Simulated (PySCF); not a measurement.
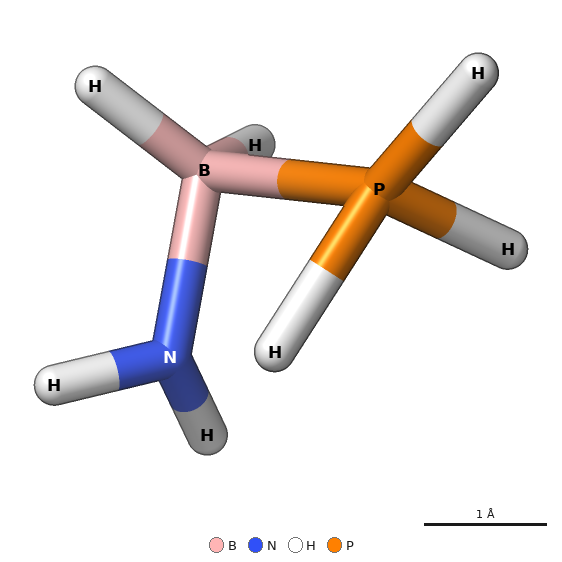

(Drawn from a calculation with PySCF.)

Stick drawing of a structure.

Geometry: start.

Give the formula.

BH₇NP, 10 atoms: 1 boron, 7 hydrogen, 1 nitrogen and 1 phosphorus.

Count the bonded pairs by element.

3 P–H, 2 B–H, 2 N–H, 1 B–N, 1 B–P. Sticks follow a distance rule.

Time and hardware: the PBE0-D4/def2-SVP run behind this (10 atoms in its input) took 63 s of wall time on 4 threads of Arm Neoverse V2. The host was shared with other jobs.
